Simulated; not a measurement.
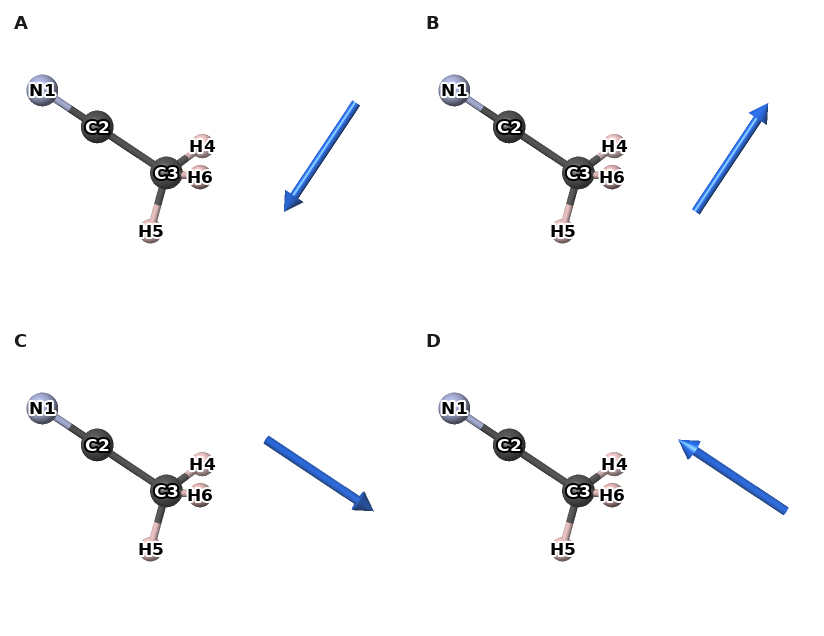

The same molecule four times, each with an arrow. The computed structure is the end point of a PBE0-D4/def2-TZVP optimisation. Level of theory: RKS PBE0-D4/def2-TZVP.

Question: Which arrow points along the dipole moment, from the negative to the positive end?

Answer: C. The dipole moment is 4.02 D; it points from the side of N1 to the side of H4, H5, H6 (the outermost atoms at the two ends).

The PBE0-D4/def2-TZVP relaxation behind this (6 atoms in its input) needed 2.8 s on 4 threads of Arm Neoverse V2. The host was shared, and the program was a development build.
